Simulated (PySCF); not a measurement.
**C4H11BOSi (SMILES B[C@H]1COCC[SiH2]1): density, localisation and related maps**

```json
{"atom": "B", "x (Å)": "2.3512", "y (Å)": "0.9089", "z (Å)": "0.3842"}
{"atom": "C", "x (Å)": "1.0856", "y (Å)": "0.4443", "z (Å)": "-0.3651"}
{"atom": "C", "x (Å)": "0.8566", "y (Å)": "-1.0660", "z (Å)": "-0.4805"}
{"atom": "O", "x (Å)": "-0.3653", "y (Å)": "-1.4318", "z (Å)": "-1.0867"}
{"atom": "C", "x (Å)": "-1.5000", "y (Å)": "-1.2459", "z (Å)": "-0.2782"}
{"atom": "C", "x (Å)": "-1.8755", "y (Å)": "0.2258", "z (Å)": "-0.0838"}
{"atom": "Si", "x (Å)": "-0.3921", "y (Å)": "1.1854", "z (Å)": "0.6229"}
{"atom": "H", "x (Å)": "2.7697", "y (Å)": "1.9857", "z (Å)": "0.2015"}
{"atom": "H", "x (Å)": "2.8676", "y (Å)": "0.2127", "z (Å)": "1.1706"}
{"atom": "H", "x (Å)": "0.9966", "y (Å)": "0.8738", "z (Å)": "-1.3666"}
{"atom": "H", "x (Å)": "0.9355", "y (Å)": "-1.5360", "z (Å)": "0.5117"}
{"atom": "H", "x (Å)": "1.6216", "y (Å)": "-1.5057", "z (Å)": "-1.1283"}
{"atom": "H", "x (Å)": "-1.3397", "y (Å)": "-1.7189", "z (Å)": "0.7041"}
{"atom": "H", "x (Å)": "-2.3049", "y (Å)": "-1.7822", "z (Å)": "-0.7910"}
{"atom": "H", "x (Å)": "-2.1697", "y (Å)": "0.6367", "z (Å)": "-1.0500"}
{"atom": "H", "x (Å)": "-2.7448", "y (Å)": "0.2843", "z (Å)": "0.5693"}
{"atom": "H", "x (Å)": "-0.5257", "y (Å)": "2.6260", "z (Å)": "0.3916"}
{"atom": "H", "x (Å)": "-0.2753", "y (Å)": "0.9093", "z (Å)": "2.0629"}
```

Geometry: GFN2-xTB.

Computed with PBE0/pcSseg-1, SCF density, gas phase, non-relativistic in PySCF 2.14.0.

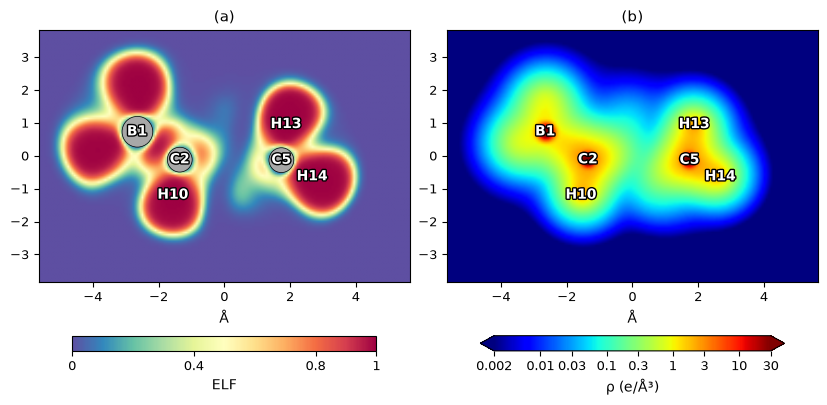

Figure 1. (a) electron localisation function; (b) total electron density on the plane of atoms B1, C2 and H10. Grey discs cover the atomic cores in the ELF map.

### What does the map show?

- The section cuts through B, C and H sites.
- C–B (1.54 Å): the density is about 1.4 e/Å³ at the midpoint; the ELF peaks at about 0.95 between the atoms, as expected for localised, covalent bonding.
- C–H (1.09 Å): the density is about 1.9 e/Å³ at the midpoint; the ELF climbs to about 1 towards the hydrogen, as it does in any bond to H; a covalent bond by its length.

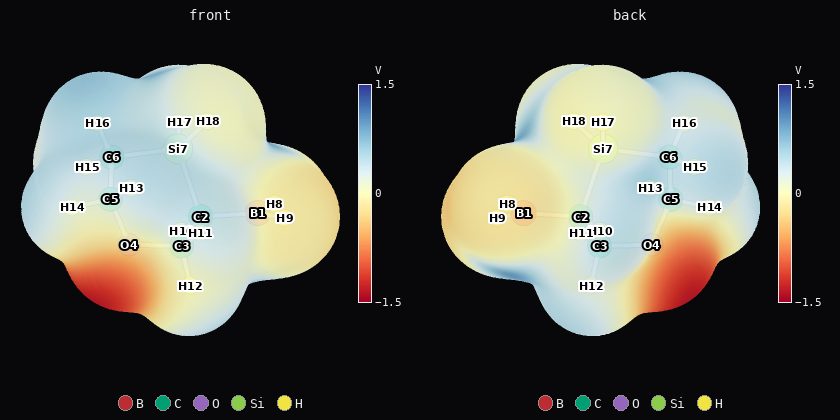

Figure 2. The molecular electrostatic potential painted on the density surface at 0.001 e/bohr³, seen from the front and from behind; red is negative and blue positive.

### Which sites attract a positive test charge, and which a negative one?

A positive charge is drawn to the negative regions and a negative charge to the positive ones. The most negative region (about −1.3 V) lies over O4, the most positive (about +0.9 V) over B1 and Si7. O4 is a likely acceptor of a hydrogen bond.

### How polar is the molecule by this calculation?

Its dipole moment is 1.17 D.

The PBE0/pcSseg-1 NMR shielding run behind this (18 atoms in its input) took 65 s on one thread of Arm Neoverse N1, with a peak memory of 0.82 GiB. The host was shared with other jobs, which can slow a run.
